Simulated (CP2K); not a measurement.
# [CH9N2Si2]− (SMILES C[SiH2][N-][SiH2]N) at MNDO

Aim: the energy difference between two shapes of [CH9N2Si2]− at MNDO, from 2 runs. 

The results are computed with CP2K 2026.2.

## (1) The molecule

[CH9N2Si2]− has 14 atoms, charge -1, and is taken as a singlet. As SMILES, `C[SiH2][N-][SiH2]N`. Geometry: relaxed at GFN2-xTB. This is one conformer, not always the lowest.

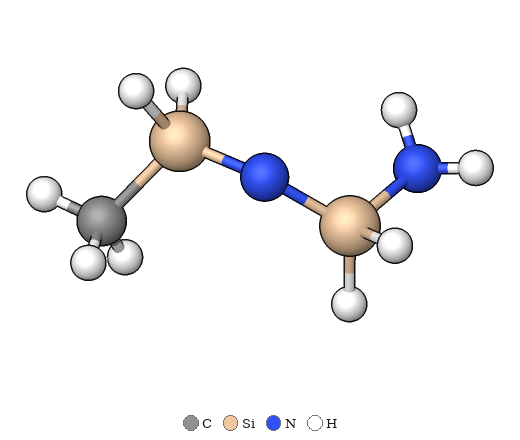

Viewed from a chosen angle; carbon grey, silicon light orange, nitrogen blue, hydrogen white.

## (2) Energy and forces at MNDO

The input, molecule.xyz:

```xyz
14

C     -1.551450     1.223270     1.577680
Si     0.268660     0.834200     1.122080
N      0.539360    -0.642070     0.405590
Si     0.290340    -1.439890    -1.038280
N      1.237250    -0.804450    -2.400190
H     -2.161410     1.328800     0.683320
H     -1.652700     2.140110     2.157720
H     -1.978010     0.413660     2.165280
H      1.002010     0.870810     2.424350
H      0.704710     2.106100     0.444350
H      0.703010    -2.868910    -0.850470
H     -1.055860    -1.520410    -1.684000
H      1.735300    -1.510960    -2.924990
H      1.918790    -0.130260    -2.082420
```

The input, qs.inp:

```
&FORCE_EVAL
  METHOD Quickstep
  &DFT
    CHARGE -1
    ! Quickstep
    &QS
      METHOD MNDO
      EPS_DEFAULT 1.0E-10
      &SE
        &COULOMB
          CUTOFF [angstrom] 50
          RC_RANGE [angstrom] 0
        &END COULOMB
        &EXCHANGE
          CUTOFF [angstrom] 50
          RC_RANGE [angstrom] 0
        &END EXCHANGE
      &END SE
    &END QS
    ! isolated system
    &POISSON
      PERIODIC NONE
      POISSON_SOLVER ANALYTIC
    &END POISSON
    ! SCF settings
    &SCF
      SCF_GUESS ATOMIC
      EPS_SCF 1.0E-06
      MAX_SCF 50
      &OT
        MINIMIZER DIIS
        PRECONDITIONER FULL_ALL
      &END OT
      &OUTER_SCF
        EPS_SCF 1.0E-06
        MAX_SCF 5
      &END OUTER_SCF
    &END SCF
    &PRINT
      &MOMENTS
        PERIODIC F
        REFERENCE COM
        MAX_MOMENT 1
      &END MOMENTS
      &MO_CUBES
        NLUMO 5
        NHOMO -1
        WRITE_CUBE F
      &END MO_CUBES
      &HIRSHFELD OFF
      &END HIRSHFELD
    &END PRINT
  &END DFT
  &SUBSYS
    &CELL
      ABC 12.1 13 13.3
      PERIODIC NONE
    &END CELL
    &TOPOLOGY
      COORD_FILE_NAME molecule.xyz
      COORD_FILE_FORMAT XYZ
      &CENTER_COORDINATES
      &END CENTER_COORDINATES
    &END TOPOLOGY
  &END SUBSYS
  &PRINT
    &FORCES ON
    &END FORCES
  &END PRINT
&END FORCE_EVAL

&GLOBAL
  PROJECT qs
  RUN_TYPE ENERGY_FORCE
  PRINT_LEVEL MEDIUM
&END GLOBAL
```

Started as:

```bash
$ OMP_NUM_THREADS=1 cp2k.psmp -i qs.inp > qs.out 2>&1
```

Log:

```text
CP2K| version string:                                       CP2K version 2026.2
[...]
 GLOBAL| Method name                                                        CP2K
[...]
 GLOBAL| Run type                                                   ENERGY_FORCE
[...]
                             - Atoms:                                         14
[...]
                             - Spherical basis functions:                     29
[...]
 Number of electrons:                                                         32
[...]
     1 OT DIIS     0.15E+00    0.0     0.33604633       -25.0079756614 -2.50E+01
[...]
     8 OT DIIS     0.15E+00    0.0     0.00000057       -31.1383989432 -7.87E-10
  *** SCF run converged in     8 steps ***
  Core-core repulsion energy [eV]:                           2089.06696823438006
  Core Hamiltonian energy [eV]:                             -1329.81353656682563
  Two-electron integral energy [eV]:                        -3213.14471597851525
  Electronic energy [eV]:                                   -2936.38589455608326
  Total energy [eV]:                                         -847.31892632170309
  Atomic reference energy [eV]:                               845.41379116083738
  Heat of formation [kcal/mol]:                               -43.93346398421635
[...]
 SE_DIPOLE| Moment [Debye]          0.26107810      -0.55271836       0.94728973
 SE_DIPOLE| Derivative [a.u.]       0.00000000       0.00000000       0.00000000
 *** WARNING in qs_scf_post_se.F:140 :: Printing of MO cube files not ***
 *** implemented for Semi-Empirical method.                           ***
 ENERGY| Total FORCE_EVAL ( QS ) energy [hartree]            -31.138398943223059
 FORCES| Atomic forces [hartree/bohr]
 FORCES|   Atom     x               y               z               |f|
 FORCES|      1  3.60399303E-02 -1.00219205E-02 -1.11875892E-02   3.90445593E-02
 FORCES|      2  4.23005541E-03 -1.17901809E-02  1.19811433E-02   1.73334800E-02
 FORCES|      3 -2.14079457E-02  3.05035295E-02 -3.16845596E-02   4.89149954E-02
 FORCES|      4 -6.60552525E-03 -1.61154097E-02  2.84262523E-02   3.33375346E-02
 FORCES|      5  1.38630989E-02 -7.25326274E-04  8.08715069E-03   1.60659147E-02
 FORCES|      6 -7.22339460E-03  2.22818265E-03 -1.21310511E-02   1.42935170E-02
 FORCES|      7  1.29555692E-03  1.04461631E-02  6.09626569E-03   1.21640967E-02
 FORCES|      8 -4.51454457E-03 -1.05245403E-02  8.29190932E-03   1.41386994E-02
 FORCES|      9 -1.26308316E-02  2.79721101E-03 -2.20556237E-02   2.55697640E-02
 FORCES|     10 -6.74733076E-03 -2.58334409E-02  9.04750467E-03   2.81913193E-02
 FORCES|     11 -8.47644016E-03  2.30996787E-02 -7.56158143E-03   2.57414589E-02
 FORCES|     12  2.01136583E-02  1.91607986E-03  1.65431838E-02   2.61133595E-02
 FORCES|     13 -4.25145967E-03  1.12486912E-02  6.37798911E-03   1.36120060E-02
[...]
```

It took 1.1 s on 1 thread of Arm Neoverse N1, shared host; peak memory 0.14 GiB.

## (3) The distorted shape, same level

The input, molecule.xyz:

```xyz
14

C     -1.510371     1.214494     1.589136
Si     0.199515     0.718900     1.067918
N      0.510987    -0.649926     0.559242
Si     0.360358    -1.586088    -1.041006
N      1.317021    -0.820931    -2.471235
H     -2.208915     1.311672     0.808661
H     -1.515044     2.104565     2.242892
H     -1.880250     0.250746     2.306770
H      1.061319     0.895853     2.356552
H      0.671746     2.077293     0.423179
H      0.695666    -2.869978    -0.983934
H     -1.149818    -1.653437    -1.749331
H      1.667198    -1.529311    -2.857339
H      1.910610    -0.117071    -2.020871
```

The input, mol.inp:

```
&FORCE_EVAL
    METHOD QS
    &DFT
        CHARGE -1
        MULTIPLICITY 1
        &QS
            METHOD MNDO
            EPS_DEFAULT 1.0E-10
            &SE
                &COULOMB
                    CUTOFF [angstrom] 50
                    RC_RANGE [angstrom] 0
                &END COULOMB
                &EXCHANGE
                    CUTOFF [angstrom] 50
                    RC_RANGE [angstrom] 0
                &END EXCHANGE
            &END SE
        &END QS
        &POISSON
            PERIODIC NONE
            POISSON_SOLVER ANALYTIC
        &END POISSON
        &SCF
            SCF_GUESS ATOMIC
            EPS_SCF 1.0E-06
            MAX_SCF 50
            &OT ON
                MINIMIZER DIIS
                PRECONDITIONER FULL_ALL
            &END OT
            &OUTER_SCF
                EPS_SCF 1.0E-06
                MAX_SCF 5
            &END OUTER_SCF
        &END SCF
        &PRINT
            &MOMENTS
                PERIODIC F
                REFERENCE COM
                MAX_MOMENT 1
            &END MOMENTS
            &MO_CUBES
                NLUMO 5
                NHOMO -1
                WRITE_CUBE F
            &END MO_CUBES
            &HIRSHFELD OFF
            &END HIRSHFELD
        &END PRINT
    &END DFT
    &SUBSYS
        &CELL
            ABC [angstrom] 12.1 13 13.2
            PERIODIC NONE
        &END CELL
        &TOPOLOGY
            COORD_FILE_NAME molecule.xyz
            COORD_FILE_FORMAT XYZ
            &CENTER_COORDINATES
            &END CENTER_COORDINATES
        &END TOPOLOGY
    &END SUBSYS
    &PRINT
        &FORCES ON
        &END FORCES
    &END PRINT
&END FORCE_EVAL

&GLOBAL
    PROJECT mol
    RUN_TYPE ENERGY_FORCE
    PRINT_LEVEL MEDIUM
&END GLOBAL
```

Started as:

```bash
$ OMP_NUM_THREADS=1 cp2k.psmp -i mol.inp -o mol.out
```

Log, shortened:

```text
CP2K| version string:                                       CP2K version 2026.2
[...]
 GLOBAL| Method name                                                        CP2K
[...]
 GLOBAL| Run type                                                   ENERGY_FORCE
[...]
                             - Atoms:                                         14
[...]
                             - Spherical basis functions:                     29
[...]
 Number of electrons:                                                         32
[...]
     1 OT DIIS     0.15E+00    0.0     0.34134960       -24.9739489373 -2.50E+01
[...]
    10 OT DIIS     0.15E+00    0.0     0.00000055       -31.0347745738 -6.50E-10
  *** SCF run converged in    10 steps ***
  Core-core repulsion energy [eV]:                           2075.63035619515767
  Core Hamiltonian energy [eV]:                             -1327.37023171863234
  Two-electron integral energy [eV]:                        -3185.51857660944825
  Electronic energy [eV]:                                   -2920.12952002335669
  Total energy [eV]:                                         -844.49916382819868
  Atomic reference energy [eV]:                               845.41379116083738
  Heat of formation [kcal/mol]:                                21.09180902377702
[...]
 SE_DIPOLE| Moment [Debye]         -0.15900696       2.50543195       2.52869573
 SE_DIPOLE| Derivative [a.u.]       0.00000000       0.00000000       0.00000000
 *** WARNING in qs_scf_post_se.F:140 :: Printing of MO cube files not ***
 *** implemented for Semi-Empirical method.                           ***
 ENERGY| Total FORCE_EVAL ( QS ) energy [hartree]            -31.034774573781633
[...]
```

Run time: 1.1 s. Hardware: 1 thread of Arm Neoverse N1, shared host; peak memory 0.14 GiB.

## (4) Outcome

At MNDO:

| quantity | value |
| --- | --- |
| first shape: total energy | -31.13840 Eh |
| first shape: heat of formation at this unrelaxed shape | -43.9 kcal/mol |
| first shape: largest force on an atom | 2.515 eV/Å |
| distorted shape: total energy | -31.03477 Eh |
| distorted shape: heat of formation at this unrelaxed shape | 21.1 kcal/mol |
| distorted shape: largest force on an atom | 10.529 eV/Å |
| energy change with the atoms displaced | 2.820 eV |

With the atoms displaced the energy rises by 2.82 eV (272 kJ/mol). The first shape isn't relaxed at this level, so the change isn't measured from a minimum. The largest force (first shape) is 2.52 eV/Å: the shape isn't a stationary point for this species at this level.
